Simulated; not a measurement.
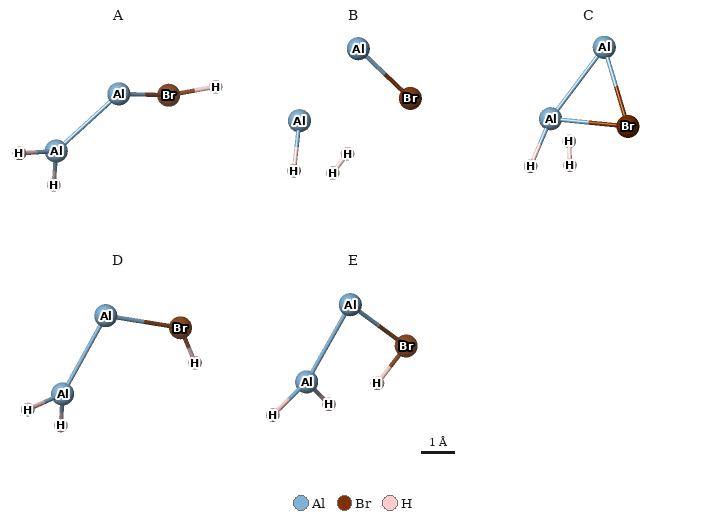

5 geometries from one relaxation of Al2H3Br, in shuffled order. The picture is a ball-and-stick view, seen from a free direction.

Computed with an electronic-structure code, RKS PBE-D4/def2-SVP. Settings: force threshold 0.03 eV/Å; at most 250 steps.

Q: Put them in the order of the run, from the start to the converged end.

A: A, D, E, B, C. They are steps 0, 9, 18, 28, 38, at +80.7 kcal/mol, +40.8 kcal/mol, +33.9 kcal/mol, +9.95 kcal/mol relative to the last. Over 38 geometry steps the energy falls by 80.7 kcal/mol. Largest force component: 3.5 eV/Å at the start, 0.028 eV/Å at the end. The largest move after the best rigid fit is that of an H atom, 3.94 Å. By element the largest moves are H 3.94 Å, Br 2.48 Å, Al 1.52 Å. Among the contacts that change: H–H 5.847 → 0.786 Å, Al–H 5.615 → 2.214 Å, Br–H 1.510 → 3.433 Å, Al–Br 4.153 → 2.535 Å. New bonds form: H–H (5.85 → 0.79 Å). Bonds break: Al–H (1.59 → 2.32 Å), Br–H (1.51 → 3.43 Å). Bond angles that change, for instance: Al–Al–Br 116.6° → 56.0°, Al–Al–H 121.3° → 160.0°. Among other motions, torsion angles change about Al–Al by about 155°.

The run behind this (6 atoms in its input) took 58 s on 2 threads of Arm Neoverse V1. The command was `dft run in.yaml --threads 2 --pin off --events-out ev --progress --plain --max-ram 4352MiB`. The host was shared, so the time is rough. The program was a development build.
